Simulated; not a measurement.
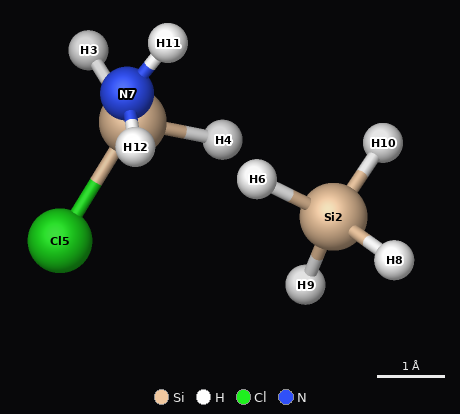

Si$_{2}$NH$_{8}$Cl, before the relaxation. The picture is a ball-and-stick view, seen from a free direction.

The run was meant to prepare an end point of a later path (reaction) calculation, from a guessed geometry; whether the relaxed structure still is that end point isn't judged here.

Theory: UKS B3LYP-D4/cc-pVDZ.

The input:
```yaml
crystal:
  periodic: [false, false, false]
  atoms:
    - { symbol: Si, position_ang: [-1.310369, 0.57358, -0.802953] }
    - { symbol: Si, position_ang: [1.035009, -1.23825, 1.1182] }
    - { symbol: H, position_ang: [-2.183825, 0.627339, -2.007209] }
    - { symbol: H, position_ang: [-1.173173, -0.847559, -0.372192] }
    - { symbol: Cl, position_ang: [-2.24278, 1.581597, 0.779324] }
    - { symbol: H, position_ang: [1.111938, 0.033705, 0.430446] }
    - { symbol: "N", position_ang: [0.184764, 1.493102, -1.134183] }
    - { symbol: H, position_ang: [2.261135, -1.437257, 1.954571] }
    - { symbol: H, position_ang: [-0.167233, -1.295831, 2.001185] }
    - { symbol: H, position_ang: [0.964453, -2.327984, 0.097277] }
    - { symbol: H, position_ang: [0.844541, 1.052026, -1.773394] }
    - { symbol: H, position_ang: [0.675541, 1.785531, -0.291073] }
magnetization:
  spin_polarized: true
basis:
  gaussian: { orbitals: cc-pVDZ }
hamiltonian:
  xc: b3lyp
  dispersion: d4
relax:
  f_tol: 0.03
  max_steps: 50
```

Run as
```bash
dft run input.yaml --threads 4 --pin off --max-ram 5120MiB --backend cpu --events-out ev --progress --plain --runs-dir out
```

**What does the optimiser find from here?**

The energy falls by 36.3 kJ/mol in 29 accepted moves (32 points after the start). The largest force component goes from 1.1 to 0.019 eV/Å. The line search rejected the trial steps at points 3, 11, 30 of the run, counted from 0. The forces were under the threshold at step 19 (counted from 0), but the run went on from there. The largest move after the best rigid fit is that of H11, 1.49 Å. By element the largest moves are H 1.49 Å, N 0.49 Å, Si 0.43 Å, Cl 0.40 Å. Some distances before and after: Si1–N7 1.786 → 1.731 Å, Si2–H6 1.448 → 1.497 Å, Si1–Cl5 2.095 → 2.121 Å. Among the angles between lasting bonds that change: Cl5–Si1–N7 105.4° → 115.1°, H4–Si1–N7 117.8° → 108.3°, H3–Si1–H4 108.8° → 113.5°. The run took 2.5 min on 4 threads of Arm Neoverse N1 (shared host), peak memory 0.37 GiB.

The structure at the end:

```xyz
12

Si   -1.3584    0.6484   -1.0158
Si    1.1456   -1.3979    1.4979
H    -2.4615    1.0072   -1.9464
H    -1.1496   -0.8182   -0.8829
Cl   -1.9766    1.3153    0.9004
H     1.4137   -0.0598    0.8820
N     0.1094    1.3543   -1.6006
H     2.2123   -1.6874    2.5038
H    -0.1915   -1.3809    2.1582
H     1.1771   -2.4417    0.4269
H     0.1080    2.3520   -1.8065
H     0.9715    1.1087   -1.1170
```

The end point in the same view:

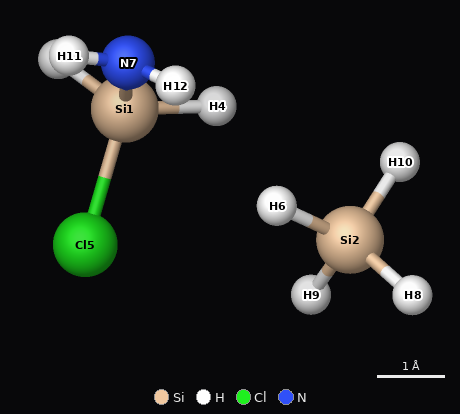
